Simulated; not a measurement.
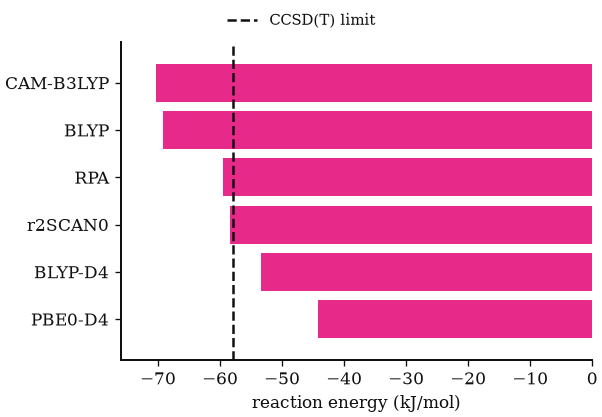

Electronic reaction energy of BSi₃H₈Cl (B[SiH2][SiH2][SiH2]Cl) + HCl (Cl) → BSi₂H₆Cl (B[SiH2][SiH2]Cl) + SiH₃Cl ([SiH3]Cl) (SMILES in brackets) at several levels (functionals in def2-TZVPP unless a basis is named), isolated molecules at PBE0-D4 triple-zeta geometries, minima by their frequencies, no zero-point or thermal terms. The line is frozen-core CCSD(T) at the basis limit (MP2 extrapolated from triple and quadruple zeta, plus CCSD(T) less MP2 in a smaller set). RPA holds a correlation term that converges slowly with the basis, so part of the distance to the limit is basis error. No dispersion term is added to CAM-B3LYP, BLYP and r2SCAN0.

Question: Which level comes closest to the line (CCSD(T) limit), and which misses most?

Answer: Closest r2SCAN0 (−58.3 kJ/mol), against −57.8 kJ/mol; farthest PBE0-D4 (−44.3 kJ/mol).

Question: What range do the values span, the line included?

Answer: From −70.4 kJ/mol (CAM-B3LYP) to −44.3 kJ/mol (PBE0-D4).

Known limits of this run: one conformer of each flexible molecule.
